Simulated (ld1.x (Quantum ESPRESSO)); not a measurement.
**Ytterbium: generating and testing a TM potential**

Do these settings give a usable potential? It is generated, then checked for transferability, scattering, ghosts and hardness.

The numbers are computed with ld1.x (Quantum ESPRESSO) 7.5 (PBE, scalar-relativistic, spin-unpolarised reference atom).

## 1. The design

The settings as typed:

```json
{
  "element": "ytterbium (Yb, Z = 70)",
  "type": "norm-conserving Troullier–Martins (Kleinman–Bylander form)",
  "frozen core": "[Xe]",
  "valence charge": "16",
  "reference configuration": "4f14 5d0.5 6s1.5 6p0",
  "partial waves": "6p (bound, empty): rc 3.95 bohr; 5d (bound): rc 3.65 bohr; 4f (bound): rc 1.00 bohr; 6s (bound): rc 3.05 bohr",
  "local potential": "the s channel",
  "core correction": "a·sin(br)/r model core inside 1.00 bohr"
}
```

## 2. Generation

Contents of Yb.in:

```
 &input
   title='Yb', zed=70., rel=1, dft='PBE', iswitch=3,
   config='[Xe] 4f14 5d0.5 6s1.5 6p0',
   nld=4, rlderiv=4.30, eminld=-2.0, emaxld=5.0, deld=0.02
 /
 &inputp
   pseudotype=2, tm=.true., lloc=0,
   nlcc=.true., rcore=1.00,
   file_pseudopw='Yb.UPF', file_wfcaegen='ae.wfc', file_wfcncgen='nc.wfc', file_beta='beta', file_chi='chi'
 /
4
6P  2  1   0.00   0.00  3.95  3.95  0.0
5D  3  2   0.50   0.00  3.65  3.65  0.0
4F  4  3  14.00   0.00  1.00  1.00  0.0
6S  1  0   1.50   0.00  3.05  3.05  0.0
 &test
   configts(1)='4f14 5d0.5 6s1.5 6p0'
 /
```

Run with:

```
$ ld1.x < Yb.in > Yb.out
```

What the program wrote to Yb.out (without the banner and most projector matrices):

```text
     Program LD1 v.7.5
     --------------------------- All-electron run ----------------------------

     Yb
     scalar relativistic calculation

     atomic number is 70.00
     dft =PBE   lsd =0 sic =0 latt =0  beta=0.20 tr2=1.0E-14
     Exchange-correlation= PBE
                           (   1   4   3   4   0   0   0)
     mesh =1269 r(mesh) =  99.63413 a.u. xmin = -7.00 dx = 0.01250
     1 Ry =  13.60569312 eV, c = 137.03599908

     n l     nl                  e(Ry)          e(Ha)          e(eV)
     1 0     1S 1( 2.00)     -4501.4761     -2250.7381    -61245.7029
     2 0     2S 1( 2.00)      -762.6456      -381.3228    -10376.3215
     2 1     2P 1( 6.00)      -672.0790      -336.0395     -9144.1002
     3 0     3S 1( 2.00)      -171.8919       -85.9459     -2338.7080
     3 1     3P 1( 6.00)      -144.5962       -72.2981     -1967.3313
     4 0     4S 1( 2.00)       -33.8083       -16.9041      -459.9847
     4 1     4P 1( 6.00)       -24.8508       -12.4254      -338.1125
     3 2     3D 1(10.00)      -111.3896       -55.6948     -1515.5325
     5 0     5S 1( 2.00)        -4.0229        -2.0114       -54.7340
     5 1     5P 1( 6.00)        -2.0035        -1.0018       -27.2591
     4 2     4D 1(10.00)       -13.0672        -6.5336      -177.7880
     4 3     4F 1(14.00)        -0.2101        -0.1051        -2.8587
     5 2     5D 1( 0.50)        -0.0491        -0.0246        -0.6682
     6 0     6S 1( 1.50)        -0.2889        -0.1444        -3.9305
     6 1     6P 1( 0.00)        -0.0865        -0.0432        -1.1768

     final scf error:  8.6E-15 reached in  49 iterations

     Etot =  -28119.498494 Ry,  -14059.749247 Ha, -382585.267283 eV

     Ekin =   30648.106739 Ry,   15324.053370 Ha,  416988.735098 eV
     Encl =  -69225.023930 Ry,  -34612.511965 Ha, -941854.432028 eV
     Eh   =   11042.993190 Ry,    5521.496595 Ha,  150247.576499 eV
     Exc  =    -585.574493 Ry,    -292.787246 Ha,   -7967.146852 eV

     normalization and overlap integrals

     s(1S/1S) =  1.000000  <r> =   0.0197  <r2> =    0.0005  r(max) =   0.0123
     s(2S/2S) =  1.000000  <r> =   0.0833  <r2> =    0.0082  r(max) =   0.0708
     s(2P/2P) =  1.000000  <r> =   0.0741  <r2> =    0.0067  r(max) =   0.0572
     s(3S/3S) =  1.000000  <r> =   0.2167  <r2> =    0.0537  r(max) =   0.1997
     s(3P/3P) =  1.000000  <r> =   0.2162  <r2> =    0.0542  r(max) =   0.1972
     s(4S/4S) =  1.000000  <r> =   0.4878  <r2> =    0.2687  r(max) =   0.4557
     s(4P/4P) =  1.000000  <r> =   0.5182  <r2> =    0.3057  r(max) =   0.4790
     s(3D/3D) =  1.000000  <r> =   0.1961  <r2> =    0.0451  r(max) =   0.1595
     s(5S/5S) =  1.000000  <r> =   1.2087  <r2> =    1.6482  r(max) =   1.0661
     s(5P/5P) =  1.000000  <r> =   1.4526  <r2> =    2.4140  r(max) =   1.2386
     s(4D/4D) =  1.000000  <r> =   0.5600  <r2> =    0.3643  r(max) =   0.4912
     s(4F/4F) =  1.000001  <r> =   0.7924  <r2> =    0.8918  r(max) =   0.4851
     s(5D/5D) =  1.000000  <r> =   4.1413  <r2> =   23.4860  r(max) =   2.1469
     s(6S/6S) =  1.000000  <r> =   3.9540  <r2> =   17.9209  r(max) =   3.2838
     s(6P/6P) =  1.000000  <r> =   6.0073  <r2> =   42.2097  r(max) =   4.7186

     ------------------------ End of All-electron run ------------------------

     --------------------- Generating NC pseudopotential ---------------------

      Generating local pot.: lloc=0, matching radius rcloc =   3.0500

      Computing core charge for nlcc:

       r > 1.00 : true rho core
       r < 1.00 : rho core = a sin(br)/r    a=  12.59  b=   2.26

      Integrated core pseudo-charge :  12.28

      Wfc   6P  rcut= 3.961  Using Troullier-Martins method

      Wfc   5D  rcut= 3.675  Using Troullier-Martins method

      Wfc   4F  rcut= 1.002  Using Troullier-Martins method

     ------------------- End of pseudopotential generation -------------------

     [... the all-electron block is printed once more ...]


     Computing logarithmic derivative in   4.29639

       Warning: n=4, l=3 expected 0 nodes, found 1
       Setting wfc to zero for this iteration
       (This warning will only be printed once per wavefunction)

     Computing logarithmic derivative in   4.29639
     Computing the partial wave expansion
       no projector for channel:   0
     R is outside the sphere for l=    1 j= 0.00
     R is outside the sphere for l=    2 j= 0.00
     R is outside the sphere for l=    3 j= 0.00

     ---------------------- Testing the pseudopotential ----------------------

     Yb
     scalar relativistic calculation

     atomic number is 70.00   valence charge is 16.00
     dft =PBE   lsd =0 sic =0 latt =0  beta=0.20 tr2=1.0E-14
     mesh =1269 r(mesh) =  99.63413 xmin = -7.00 dx = 0.01250

     n l     nl             e AE (Ry)        e PS (Ry)    De AE-PS (Ry)
     4 3     4F   1(14.00)       -0.21011       -0.21007       -0.00004
     3 2     5D   1( 0.50)       -0.04912       -0.04912       -0.00000
     1 0     6S   1( 1.50)       -0.28889       -0.28889        0.00000
     2 1     6P   1( 0.00)       -0.08650       -0.08650       -0.00000

     eps = 1.4E-15  iter = 15

     Etot =  -28119.498494 Ry,  -14059.749247 Ha, -382585.267283 eV
     Etotps =  -260.937011 Ry,    -130.468506 Ha,   -3550.228900 eV

     Ekin =     576.371608 Ry,     288.185804 Ha,    7841.935222 eV
     Encl =    -421.868634 Ry,    -210.934317 Ha,   -5739.815174 eV
     Ehrt =     246.743017 Ry,     123.371509 Ha,    3357.109774 eV
     Ecxc =     -57.208691 Ry,     -28.604346 Ha,    -778.363900 eV
     (Ecc =     -16.979170 Ry,      -8.489585 Ha,    -231.013374 eV)
     Epseu=    -604.974311 Ry,    -302.487155 Ha,   -8231.094823 eV

     ---------------------- End of pseudopotential test ----------------------
```

It took 6.1 s on 1 thread of Neoverse-N1, shared host. This counts the later configuration tests of the new file too.

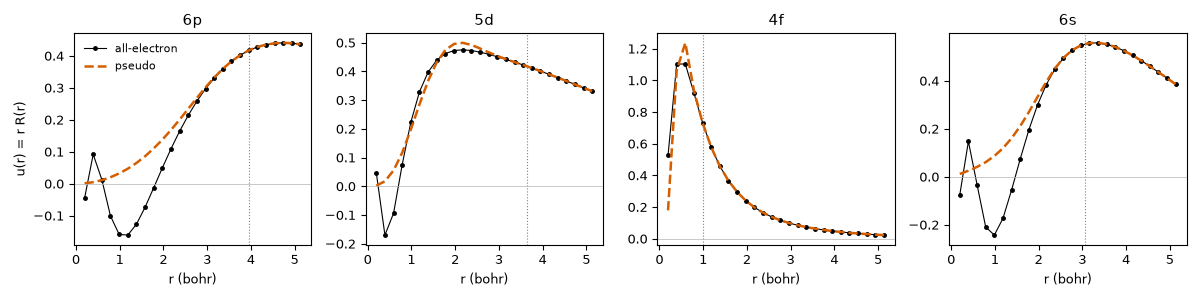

All-electron and pseudo partial waves (6p, 5d, 4f, 6s), with the matching radii dotted. The curves join 26 sampled radii, too few to resolve the innermost nodes.

(Continued in part 2 of 2.)
